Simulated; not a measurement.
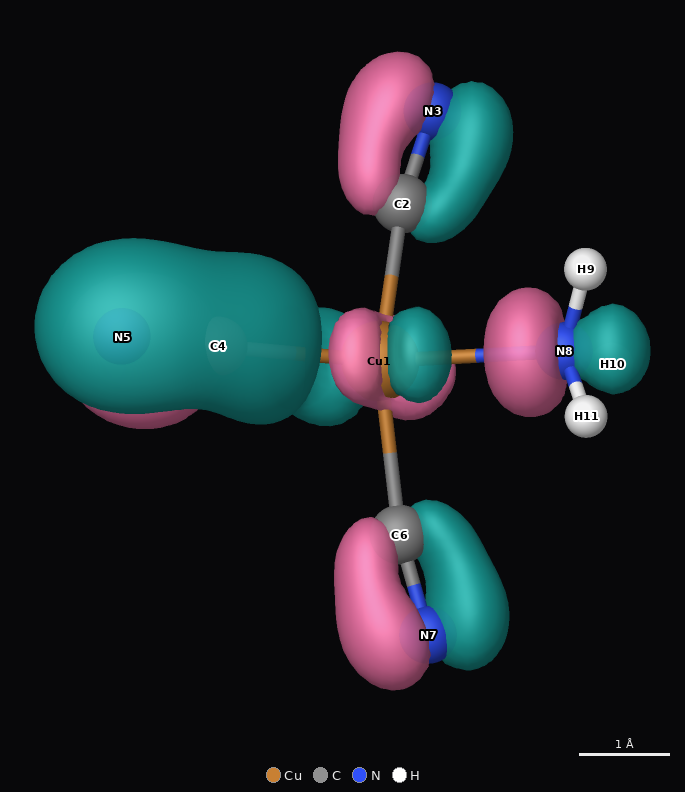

Figure 1: C3H3CuN4 (charge −1, doublet). The HOMO−1 (β) at ±0.1 Å⁻³ᐟ² (teal and pink are the two phases), seen at a tilt.

Geometry: r2SCAN-D4/def2-SVPD.

All numbers below come from an electronic-structure code, UKS PBE0-D4/def2-TZVPD.

```xyz
11

Cu   -0.0042    0.5608   -0.2373
C     1.8896    0.3047   -0.6720
N     2.9935   -0.0312   -0.8777
C     0.0072    2.3933    0.4250
N     0.0129    3.4808    0.8598
C    -1.9102    0.3090   -0.6149
N    -3.0208   -0.0248   -0.7853
N     0.0055   -1.4943    0.4237
H     0.8342   -1.7126    0.9722
H     0.0345   -2.0525   -0.4264
H    -0.8422   -1.7332    0.9330
```

### Describe this orbital and give its energy.

It lies mainly on N5 (about 35 %), C4 (about 25 %), Cu1 (about 20 %) and N8 (about 5 %). Its energy is −4.62 eV.

The PBE0-D4/def2-TZVPD single point behind this (11 atoms in its input) needed 28 s on 4 threads of Arm Neoverse V2. The host was shared with other jobs. The program was a development build.
